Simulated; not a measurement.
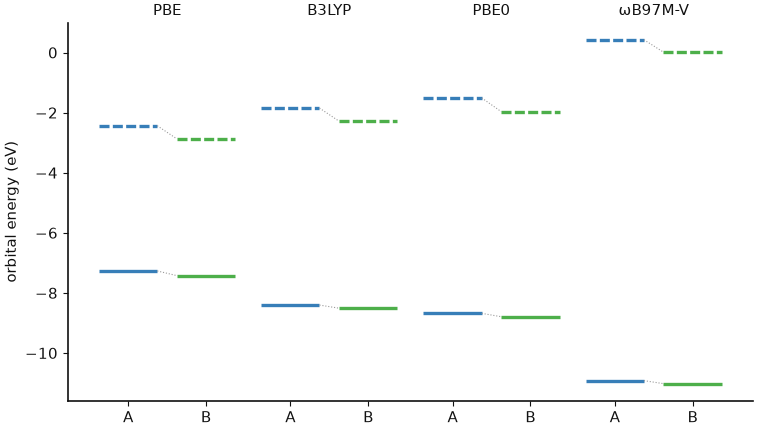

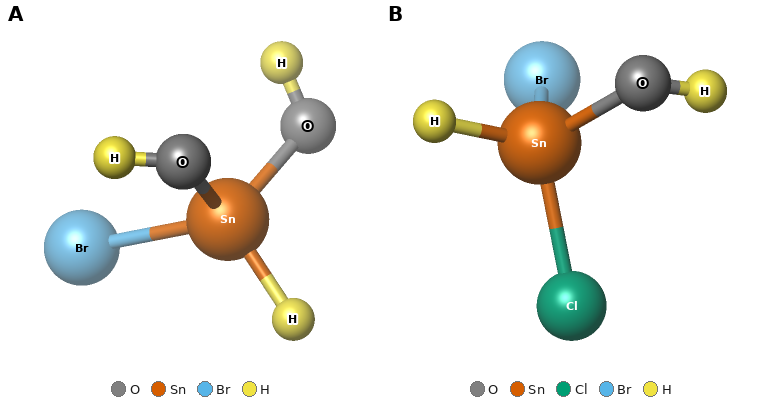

One change: A, SnH₃O₂Br (SMILES [OH][SnH]([OH])[Br]), becomes B, SnH₂OBrCl (SMILES [OH][Sn@H]([Cl])[Br]). OH on Sn is replaced by Cl. HOMO (solid) and LUMO (dashed) computed in def2-TZVPP at PBE0-D4/def2-TZVP geometries, both minima by their frequencies, gas phase. Empty levels above zero depend strongly on the basis.

Q: What does the change do to HOMO and LUMO?

A: PBE: the HOMO falls by 0.15 eV, the LUMO falls by 0.43 eV, and the separation goes from 4.83 to 4.55 eV. B3LYP: the HOMO falls by 0.10 eV, the LUMO falls by 0.43 eV, and the separation goes from 6.56 to 6.23 eV. PBE0: the HOMO falls by 0.11 eV, the LUMO falls by 0.45 eV, and the separation goes from 7.17 to 6.83 eV. ωB97M-V: the HOMO falls by 0.10 eV, the LUMO falls by 0.41 eV, and the separation goes from 11.35 to 11.03 eV.

Q: Do the functionals agree on the effect?

A: They agree on the direction for both levels; the HOMO shift lies between −0.15 and −0.10 eV and the LUMO shift between −0.45 and −0.41 eV, while the separations themselves differ by up to 6.5 eV between functionals.

Known limits of this run: core potentials past krypton; spin-orbit coupling is left out, and with Sn it can shift these values.
